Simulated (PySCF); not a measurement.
**LiI (Lithium Iodide): M06-2X/STO-3G**

Aim: the vertical singlet–triplet gap of LiI (Lithium Iodide) at M06-2X/STO-3G, from 2 runs. Input form: a Python script.

Program for the calculation: PySCF 2.14.0.

18 further runs of the same task are left out: 5 that didn't finish, 13 set aside as unsound or not needed.

## (1) The system as given

LiI: 2 atoms, total charge 0, spin state singlet. As SMILES, `[Li][I]`. The bond length is the measured one.

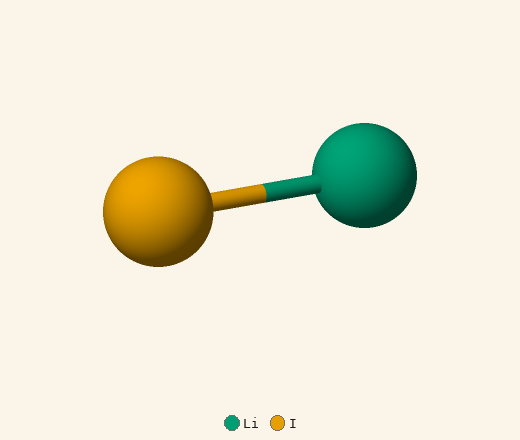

The structure, seen from a chosen angle (lithium teal, iodine amber).

## (2) The energy at M06-2X/STO-3G

File calc.py:

```python
# Lithium Iodide
from pyscf import gto, dft

mol = gto.M(
    atom=[
    ('Li', (0.000000, 0.000000, 0.000000)),
    ('I', (0.000000, 0.000000, 2.391924)),
],
    spin=0,
    charge=0,
    max_memory=1860,
    verbose=3,
    basis='sto-3g',
)

mf = dft.RKS(mol, xc='m06-2x')
mf.grids.level = 5
mf.conv_tol = 1e-10
mf.kernel()
if not mf.converged:
    mf = mf.newton().run(mf.mo_coeff, mf.mo_occ)

e_final = mf.e_tot
print('Final energy', e_final)
```

Launch:

```sh
$ OMP_NUM_THREADS=1 python calc.py
```

The log of the run:

```text
converged SCF energy = -6860.57633480606
Final energy -6860.576334806059
```

It took 2.8 s on 1 thread of Arm Neoverse V2, shared host; peak memory 0.22 GiB.

## (3) The triplet

File input.py:

```python
from pyscf import gto, dft

system = gto.M(
    atom=[
    ('Li', (0.000000, 0.000000, 0.000000)),
    ('I', (0.000000, 0.000000, 2.391924)),
],
    max_memory=1860,
    verbose=3,
    spin=2,
    basis='sto-3g',
)

mf = dft.UKS(system, xc='m06-2x')
mf.grids.level = 5
mf.conv_tol = 1e-10
mf.kernel()
if not mf.converged:
    mf = mf.newton().run(mf.mo_coeff, mf.mo_occ)

etot = mf.e_tot
print('E = %.10f Eh' % etot)
```

Launch:

```sh
$ OMP_NUM_THREADS=1 python input.py
```

The log of the run:

```text
WARN: HOMO -0.171332959636338 >= LUMO -0.612574600137763

WARN: HOMO -0.0854197578568664 >= LUMO -0.129762352925213

WARN: HOMO -0.0730239051295873 >= LUMO -0.157316306044593

WARN: HOMO -0.0741421575128934 >= LUMO -0.157297378340321

WARN: HOMO -0.0738650730849638 >= LUMO -0.157963646552436

WARN: HOMO -0.0738740263732709 >= LUMO -0.157947421635258

WARN: HOMO -0.0738747717146888 >= LUMO -0.157946237304323

WARN: HOMO -0.0738746805383795 >= LUMO -0.157946246661074

WARN: HOMO -0.0738747029079684 >= LUMO -0.157946239544539

WARN: HOMO -0.0738747021162905 >= LUMO -0.157946242132214

WARN: HOMO -0.0738746979459501 >= LUMO -0.157946246466181

WARN: HOMO -0.0738746935548648 >= LUMO -0.157946256569913

WARN: HOMO -0.0738746956368868 >= LUMO -0.157946249075209

WARN: HOMO -0.0738747158431311 >= LUMO -0.157946197082205

WARN: HOMO -0.073874718208292 >= LUMO -0.157943939585702

WARN: HOMO -0.0738748452954789 >= LUMO -0.157908960426599

WARN: HOMO -0.0738747824130974 >= LUMO -0.157798402073752

WARN: HOMO -0.07387465935073 >= LUMO -0.155586826793401

WARN: HOMO -0.0738746354359468 >= LUMO -0.155395730040316

WARN: HOMO -0.0738748087276906 >= LUMO -0.153641090828826

WARN: HOMO -0.0738748226421499 >= LUMO -0.153623392159733

WARN: HOMO -0.0738749032177395 >= LUMO -0.15315797764415

WARN: HOMO -0.0738749424248082 >= LUMO -0.153357582221863

WARN: HOMO -0.0738749614101162 >= LUMO -0.158340340213595

WARN: HOMO -0.0738752386521744 >= LUMO -0.155031087124921

WARN: HOMO -0.0738749624311519 >= LUMO -0.158218347338034

WARN: HOMO -0.0738753745244941 >= LUMO -0.151764324023867

WARN: HOMO -0.0738753473491457 >= LUMO -0.14744807152608

WARN: HOMO -0.0738753163985465 >= LUMO -0.148486443936916

WARN: HOMO -0.073875298943519 >= LUMO -0.155430879122834

WARN: HOMO -0.0738753567626002 >= LUMO -0.156281491763509

WARN: HOMO -0.0738752684223388 >= LUMO -0.156794117502641

WARN: HOMO -0.0738752060589687 >= LUMO -0.157744900961986

WARN: HOMO -0.073875506193595 >= LUMO -0.153050869771237

WARN: HOMO -0.0738752209117778 >= LUMO -0.158253625865416

WARN: HOMO -0.073875117975519 >= LUMO -0.157682923618383

WARN: HOMO -0.0738751451907526 >= LUMO -0.157578872177984

WARN: HOMO -0.0738750582354637 >= LUMO -0.157725602130633

WARN: HOMO -0.0738751210673791 >= LUMO -0.157965592826804

WARN: HOMO -0.0738751115675992 >= LUMO -0.157952236301632

WARN: HOMO -0.0738750325406569 >= LUMO -0.157945554248373

converged SCF energy = -6860.43467677867  <S^2> = 2.0011822  2S+1 = 3.000788
E = -6860.4346767787 Eh
```

Wall time 19 s (1 thread of Arm Neoverse V2, shared host); peak memory 0.23 GiB.

## (4) Outcome

At M06-2X/STO-3G:

```
                                        quantity           value
                           singlet: total energy  -6860.57633 Eh
                          singlet: dipole moment          4.40 D
                            singlet: HOMO energy        -5.70 eV
                            singlet: LUMO energy        -0.05 eV
                          singlet: HOMO–LUMO gap         5.65 eV
                           triplet: total energy  -6860.43468 Eh
                          triplet: dipole moment          5.47 D
     triplet: HOMO energy (highest over α and β)        -2.01 eV
                                   triplet: ⟨S²⟩           2.001
vertical energy of the triplet above the singlet        3.855 eV
```

**Reading.** At this shape the triplet lies 3.85 eV (372 kJ/mol) above the singlet. In a minimal basis such a difference can be off by several eV, whatever the method. Relativity is left out (singlet) although the molecule holds a heavy atom. Relativity is left out (triplet) although the molecule holds a heavy atom.
